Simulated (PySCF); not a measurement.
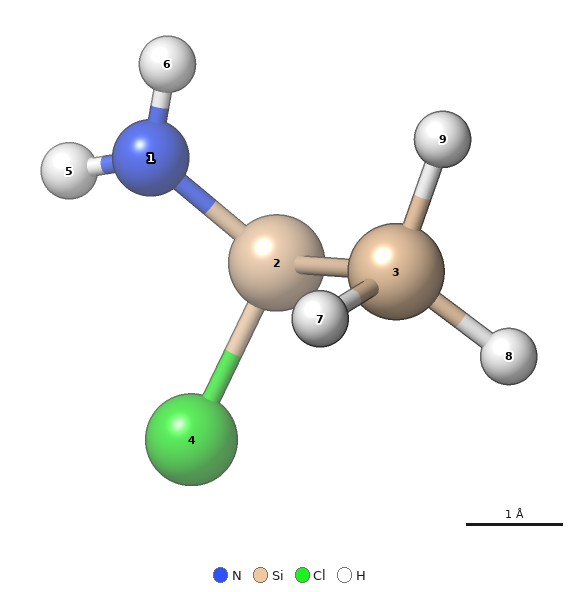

**Figure 1.** The input geometry (ball-and-stick view, seen at a tilt; atoms are numbered from 1 in the order of the input).

Run report: Si₂NH₅Cl, property calculation

System: Si₂NH₅Cl, multiplicity 2, SMILES N[Si]([SiH3])Cl.
Method: B3LYP/def2-TZVP, UKS (PySCF 2.14.0).

The geometry comes from this level: PBE0-D4/def2-TZVP.

**The input (input.py)**
```python
from pyscf import gto, dft

mol = gto.Mole()
mol.atom = '''
N     -0.942200     1.392500     0.660800
Si    -0.346900    -0.195100     0.944600
Si     0.593100    -1.070600    -1.029400
Cl     1.134900     0.041600     2.377700
H     -0.972600     2.066700     1.410200
H     -1.676100     1.546400    -0.013200
H      1.754900    -0.282500    -1.525000
H      1.013900    -2.471700    -0.770500
H     -0.470400    -1.073700    -2.072300
'''
mol.basis = 'def2-tzvp'
mol.max_memory = 1860
mol.verbose = 3
mol.charge = 0
mol.spin = 1
mol.build()

mf = dft.UKS(mol)
mf.xc = 'b3lyp'
mf.conv_tol = 1e-10
mf.grids.level = 1
mf.kernel()
if not mf.converged:
    mf = mf.newton().run(mf.mo_coeff, mf.mo_occ)

e_tot = mf.e_tot
print('E(%s) = %.9f' % ('B3LYP', e_tot))
mf.analyze()
quad = mf.quad_moment()
```

Run on 1 thread of Arm Neoverse V2, 24 GiB of memory available, shared host.

Launched with:
```bash
OMP_NUM_THREADS=1 python input.py
```

**Output**
```
WARN: HOMO -0.159149419712755 >= LUMO -0.159149419712755

converged SCF energy = -1097.09464547549  <S^2> = 0.75367916  2S+1 = 2.0036758
E(B3LYP) = -1097.094645475
**** MO energy ****
                             alpha | beta                alpha | beta
MO #1   energy= -101.511981081054  | -101.511352086452  occ= 1 | 1
MO #2   energy= -66.1470363931822  | -66.1441973107356  occ= 1 | 1
MO #3   energy= -66.1095202583817  | -66.1087159902464  occ= 1 | 1
MO #4   energy= -14.3205227439188  | -14.3169955986522  occ= 1 | 1
MO #5   energy= -9.44570160159817  | -9.4451283182213   occ= 1 | 1
MO #6   energy= -7.20459589970657  | -7.20365357846631  occ= 1 | 1
MO #7   energy= -7.20016836224024  | -7.1993775242301   occ= 1 | 1
MO #8   energy= -7.19971567159685  | -7.19889753541487  occ= 1 | 1
MO #9   energy= -5.30451361683305  | -5.30119943161443  occ= 1 | 1
MO #10  energy= -5.27382466908331  | -5.27286867276234  occ= 1 | 1
MO #11  energy= -3.66432224846429  | -3.66137843096049  occ= 1 | 1
MO #12  energy= -3.66316924781508  | -3.65841376453895  occ= 1 | 1
MO #13  energy= -3.66023227521778  | -3.65617074270077  occ= 1 | 1
MO #14  energy= -3.63231731374519  | -3.63046402802854  occ= 1 | 1
MO #15  energy= -3.63109066391035  | -3.63042116497774  occ= 1 | 1
MO #16  energy= -3.63086694449181  | -3.63006239615604  occ= 1 | 1
MO #17  energy= -0.877470049961325 | -0.869857954381757 occ= 1 | 1
MO #18  energy= -0.820348439464411 | -0.81669966394486  occ= 1 | 1
MO #19  energy= -0.56510239351725  | -0.557281247318237 occ= 1 | 1
MO #20  energy= -0.5188821115953   | -0.516138763888533 occ= 1 | 1
MO #21  energy= -0.508806859156334 | -0.503512188227178 occ= 1 | 1
MO #22  energy= -0.41535058632293  | -0.409262718541811 occ= 1 | 1
MO #23  energy= -0.364971079899255 | -0.358734879849038 occ= 1 | 1
MO #24  energy= -0.358046017452868 | -0.357157371331449 occ= 1 | 1
MO #25  energy= -0.351670074229607 | -0.345097749489244 occ= 1 | 1
MO #26  energy= -0.341589790528862 | -0.334920971959096 occ= 1 | 1
MO #27  energy= -0.312134613949065 | -0.302746364997025 occ= 1 | 1
MO #28  energy= -0.310650858813528 | -0.294123448812104 occ= 1 | 1
MO #29  energy= -0.190100094134234 | -0.0939251285838516 occ= 1 | 0
MO #30  energy= -0.0168444698983803 | -0.010072726066532 occ= 0 | 0
MO #31  energy= -0.00316196394255845 | 0.0043239301247537 occ= 0 | 0
MO #32  energy= 0.0242748416417335 | 0.0282739660408506 occ= 0 | 0
MO #33  energy= 0.0362440726274265 | 0.0428406254933082 occ= 0 | 0
MO #34  energy= 0.050434591108945  | 0.053703830519245  occ= 0 | 0
MO #35  energy= 0.0613191022075153 | 0.0662753796976538 occ= 0 | 0
MO #36  energy= 0.0743890901721504 | 0.0759401503433215 occ= 0 | 0
MO #37  energy= 0.0832150664464897 | 0.0877023688928773 occ= 0 | 0
MO #38  energy= 0.135066697956976  | 0.141769108877847  occ= 0 | 0
MO #39  energy= 0.147043027249731  | 0.154716381254259  occ= 0 | 0
MO #40  energy= 0.154329106942793  | 0.157369413042062  occ= 0 | 0
MO #41  energy= 0.163313089235679  | 0.167788983303856  occ= 0 | 0
MO #42  energy= 0.186884236614628  | 0.189590209436075  occ= 0 | 0
MO #43  energy= 0.188031971540465  | 0.197328740969118  occ= 0 | 0
MO #44  energy= 0.200626536040774  | 0.210545465945014  occ= 0 | 0
MO #45  energy= 0.211436330627591  | 0.217805288695656  occ= 0 | 0
MO #46  energy= 0.236141201252705  | 0.239698706552873  occ= 0 | 0
MO #47  energy= 0.257488952965724  | 0.269468959353914  occ= 0 | 0
MO #48  energy= 0.287586388601005  | 0.290074187065964  occ= 0 | 0
MO #49  energy= 0.297807268029487  | 0.299899260538405  occ= 0 | 0
MO #50  energy= 0.304268327078217  | 0.309273870729785  occ= 0 | 0
MO #51  energy= 0.317333218098239  | 0.320073826662869  occ= 0 | 0
MO #52  energy= 0.338879935935672  | 0.343014890954155  occ= 0 | 0
MO #53  energy= 0.350173781160374  | 0.356004077227776  occ= 0 | 0
MO #54  energy= 0.359987444910289  | 0.365069292054142  occ= 0 | 0
MO #55  energy= 0.377427776556903  | 0.383576048115383  occ= 0 | 0
MO #56  energy= 0.385650600003972  | 0.39070600342516   occ= 0 | 0
MO #57  energy= 0.405252548571474  | 0.40936396725092   occ= 0 | 0
MO #58  energy= 0.426026741843997  | 0.429434195262212  occ= 0 | 0
MO #59  energy= 0.445503162707944  | 0.449939425237502  occ= 0 | 0
MO #60  energy= 0.452963392673818  | 0.459472713130092  occ= 0 | 0
MO #61  energy= 0.462961199981265  | 0.466350050028339  occ= 0 | 0
MO #62  energy= 0.47963477306435   | 0.483219847332266  occ= 0 | 0
MO #63  energy= 0.500004635745514  | 0.507783703083895  occ= 0 | 0
MO #64  energy= 0.523850889863883  | 0.528185614990642  occ= 0 | 0
MO #65  energy= 0.52915685092019   | 0.531965463906824  occ= 0 | 0
MO #66  energy= 0.551007181881951  | 0.558350608572423  occ= 0 | 0
MO #67  energy= 0.5825537030268    | 0.586707292745966  occ= 0 | 0
MO #68  energy= 0.594156085094256  | 0.598670590705125  occ= 0 | 0
MO #69  energy= 0.624164550558056  | 0.626422861671652  occ= 0 | 0
MO #70  energy= 0.632511346269001  | 0.643385676276932  occ= 0 | 0
MO #71  energy= 0.669226088965539  | 0.676054938134031  occ= 0 | 0
MO #72  energy= 0.695681965327566  | 0.702125597772229  occ= 0 | 0
MO #73  energy= 0.85747499364602   | 0.867093048741515  occ= 0 | 0
MO #74  energy= 0.885431544197922  | 0.88671000456092   occ= 0 | 0
MO #75  energy= 0.904413980423268  | 0.911857416578841  occ= 0 | 0
MO #76  energy= 0.912987118555342  | 0.920501208695688  occ= 0 | 0
MO #77  energy= 0.944746839440653  | 0.951153563018411  occ= 0 | 0
MO #78  energy= 0.948965652517702  | 0.958443488261009  occ= 0 | 0
MO #79  energy= 0.982356418002841  | 0.987892336980932  occ= 0 | 0
MO #80  energy= 0.997137774790902  | 1.0079702884012    occ= 0 | 0
MO #81  energy= 1.00375300703903   | 1.01256528049706   occ= 0 | 0
MO #82  energy= 1.01643368598083   | 1.02199094293812   occ= 0 | 0
MO #83  energy= 1.03115877452948   | 1.03618182973684   occ= 0 | 0
MO #84  energy= 1.04662050672032   | 1.05152239472169   occ= 0 | 0
MO #85  energy= 1.05111555294752   | 1.06016451749463   occ= 0 | 0
MO #86  energy= 1.07131385718278   | 1.07769398227662   occ= 0 | 0
MO #87  energy= 1.10022832257154   | 1.10777380775844   occ= 0 | 0
MO #88  energy= 1.11258542068943   | 1.12078845236384   occ= 0 | 0
MO #89  energy= 1.11621526287611   | 1.12901615012352   occ= 0 | 0
MO #90  energy= 1.15204373553913   | 1.15988075612967   occ= 0 | 0
MO #91  energy= 1.16977707073139   | 1.17704920271199   occ= 0 | 0
MO #92  energy= 1.18368352330197   | 1.19280748392013   occ= 0 | 0
MO #93  energy= 1.23187752796217   | 1.24434652607746   occ= 0 | 0
MO #94  energy= 1.24274059755394   | 1.25019472997603   occ= 0 | 0
MO #95  energy= 1.26682944565172   | 1.27473692551367   occ= 0 | 0
MO #96  energy= 1.28852684797961   | 1.29709805403942   occ= 0 | 0
MO #97  energy= 1.36569417254959   | 1.36895522242217   occ= 0 | 0
MO #98  energy= 1.38066419846728   | 1.38553448711513   occ= 0 | 0
MO #99  energy= 1.38910411875344   | 1.39486341863478   occ= 0 | 0
MO #100 energy= 1.42929717217399   | 1.43941635510687   occ= 0 | 0
MO #101 energy= 1.45266346867077   | 1.4563332871797    occ= 0 | 0
MO #102 energy= 1.49385006929842   | 1.50312462224479   occ= 0 | 0
MO #103 energy= 1.52053356640265   | 1.5277241138252    occ= 0 | 0
MO #104 energy= 1.55254800345113   | 1.56162015760696   occ= 0 | 0
MO #105 energy= 1.61086169060788   | 1.61814978473241   occ= 0 | 0
MO #106 energy= 1.63852837461998   | 1.64841098620851   occ= 0 | 0
MO #107 energy= 1.65708845779409   | 1.66579940386374   occ= 0 | 0
MO #108 energy= 1.68265961779818   | 1.68315472767272   occ= 0 | 0
MO #109 energy= 1.76581131139086   | 1.76768904491272   occ= 0 | 0
MO #110 energy= 1.77760749428436   | 1.77966248352427   occ= 0 | 0
MO #111 energy= 1.83131016454788   | 1.83613459925791   occ= 0 | 0
MO #112 energy= 1.84536381330658   | 1.84732064477438   occ= 0 | 0
MO #113 energy= 1.85611577874571   | 1.85777504851275   occ= 0 | 0
MO #114 energy= 1.87311671573973   | 1.87550356475372   occ= 0 | 0
MO #115 energy= 1.87653549738408   | 1.878621976143     occ= 0 | 0
MO #116 energy= 1.89961211947871   | 1.90282131141266   occ= 0 | 0
MO #117 energy= 1.91866077663341   | 1.92183669688548   occ= 0 | 0
MO #118 energy= 1.92996093738246   | 1.93323739610086   occ= 0 | 0
MO #119 energy= 1.93677020615176   | 1.93982805113504   occ= 0 | 0
MO #120 energy= 1.97428517601794   | 1.97684053862962   occ= 0 | 0
MO #121 energy= 1.98957488069813   | 1.99290918402728   occ= 0 | 0
MO #122 energy= 2.02342677391192   | 2.02546679161161   occ= 0 | 0
MO #123 energy= 2.04937891410223   | 2.05298361456886   occ= 0 | 0
MO #124 energy= 2.08891042086344   | 2.09160143474289   occ= 0 | 0
MO #125 energy= 2.09536572738593   | 2.09781478481835   occ= 0 | 0
MO #126 energy= 2.13477464589574   | 2.13847545458286   occ= 0 | 0
MO #127 energy= 2.19371814523165   | 2.19749545605264   occ= 0 | 0
MO #128 energy= 2.22803778337128   | 2.23047709911849   occ= 0 | 0
MO #129 energy= 2.24047857847754   | 2.24281107959697   occ= 0 | 0
MO #130 energy= 2.26444000212394   | 2.27234758680581   occ= 0 | 0
MO #131 energy= 2.28755017682966   | 2.28959523372903   occ= 0 | 0
MO #132 energy= 2.30320633837969   | 2.30493309304693   occ= 0 | 0
MO #133 energy= 2.32172023260643   | 2.32335433809051   occ= 0 | 0
MO #134 energy= 2.33689220671563   | 2.3422013103389    occ= 0 | 0
MO #135 energy= 2.36263088469887   | 2.36537109303902   occ= 0 | 0
MO #136 energy= 2.41880411681971   | 2.42265014298872   occ= 0 | 0
MO #137 energy= 2.44015470473343   | 2.44265113035922   occ= 0 | 0
MO #138 energy= 2.49943634059224   | 2.50332408838627   occ= 0 | 0
MO #139 energy= 2.5586333939249    | 2.56013951216088   occ= 0 | 0
MO #140 energy= 2.60440912728195   | 2.60613574338002   occ= 0 | 0
MO #141 energy= 2.62838536431536   | 2.63059432773971   occ= 0 | 0
MO #142 energy= 2.71957986772322   | 2.72199405453346   occ= 0 | 0
MO #143 energy= 2.82199957082016   | 2.82378181431706   occ= 0 | 0
MO #144 energy= 2.83156986731285   | 2.83278388239216   occ= 0 | 0
MO #145 energy= 2.90325378312791   | 2.9052833990534    occ= 0 | 0
MO #146 energy= 3.12261372575806   | 3.12551688755839   occ= 0 | 0
MO #147 energy= 3.24226099214503   | 3.24746132354998   occ= 0 | 0
MO #148 energy= 4.05805816523985   | 4.06636141994058   occ= 0 | 0
MO #149 energy= 4.10069922741903   | 4.10814365103152   occ= 0 | 0
MO #150 energy= 4.25337516694065   | 4.26301237517702   occ= 0 | 0
MO #151 energy= 4.29104917296713   | 4.29850797974282   occ= 0 | 0
MO #152 energy= 4.411728129673     | 4.41358143997086   occ= 0 | 0
MO #153 energy= 4.65218139589727   | 4.66388808542736   occ= 0 | 0
MO #154 energy= 4.71175229652165   | 4.72147114832995   occ= 0 | 0
MO #155 energy= 4.80252092559188   | 4.81653258765837   occ= 0 | 0
MO #156 energy= 4.98661751966112   | 4.9898269144576    occ= 0 | 0
MO #157 energy= 5.00336614504763   | 5.00933762893208   occ= 0 | 0
MO #158 energy= 5.26500013840325   | 5.26921267418354   occ= 0 | 0
MO #159 energy= 5.65742825064582   | 5.65947201267985   occ= 0 | 0
MO #160 energy= 6.08791257393106   | 6.10151700168578   occ= 0 | 0
MO #161 energy= 6.1595464946215    | 6.16153227523118   occ= 0 | 0
MO #162 energy= 6.16242658530364   | 6.1637159706079    occ= 0 | 0
MO #163 energy= 6.27346011111532   | 6.27743122723343   occ= 0 | 0
MO #164 energy= 6.34988875495041   | 6.35446899066541   occ= 0 | 0
MO #165 energy= 6.56036878879687   | 6.56503268700931   occ= 0 | 0
MO #166 energy= 10.4904304490289   | 10.4933463641817   occ= 0 | 0
MO #167 energy= 10.6345870548318   | 10.6377721360289   occ= 0 | 0
MO #168 energy= 10.7203620746781   | 10.7221713793976   occ= 0 | 0
MO #169 energy= 10.7343486581358   | 10.7350429173345   occ= 0 | 0
MO #170 energy= 11.2612782925194   | 11.2642281417518   occ= 0 | 0
MO #171 energy= 24.8978229735493   | 24.8987810747139   occ= 0 | 0
MO #172 energy= 31.6531206700894   | 31.6568443592884   occ= 0 | 0

To work with the spin densities directly, `use mulliken_meta_spin()` only printing them here.

 ** Mulliken spin pop alpha/beta on meta-lowdin orthogonal AOs **
 ** Mulliken Spin Density (per atom)  **
spin density of  0 N =      0.16140
spin density of  1 Si =      0.65633
spin density of  2 Si =      0.10444
spin density of  3 Cl =      0.05935
spin density of  4 H =     -0.00385
spin density of  5 H =     -0.00316
spin density of  6 H =      0.03234
spin density of  7 H =     -0.00367
spin density of  8 H =     -0.00318
 ** Mulliken pop alpha/beta on meta-lowdin orthogonal AOs **
 ** Mulliken atomic charges   ( Nelec_alpha | Nelec_beta ) **
charge of  0N =     -0.70028  (     3.93084      3.76944 )
charge of  1Si =      0.52152  (     7.06740      6.41108 )
charge of  2Si =      0.23458  (     6.93493      6.83049 )
charge of  3Cl =     -0.30047  (     8.67991      8.62056 )
charge of  4H =      0.24535  (     0.37540      0.37925 )
charge of  5H =      0.24303  (     0.37691      0.38007 )
charge of  6H =     -0.07982  (     0.55608      0.52374 )
charge of  7H =     -0.07820  (     0.53726      0.54093 )
charge of  8H =     -0.08572  (     0.54127      0.54445 )
Dipole moment(X, Y, Z, Debye): -1.84376,  1.17725, -0.85050
Traceless quadrupole moment (Debye*A):
```

**Key numbers**

```tsv
quantity	value
outcome	converged
total energy	−1097.094645 hartree
basis functions	172
⟨S²⟩	0.754
dipole moment	2.35 D
wall time	29 s
peak memory	1.2 GiB
```
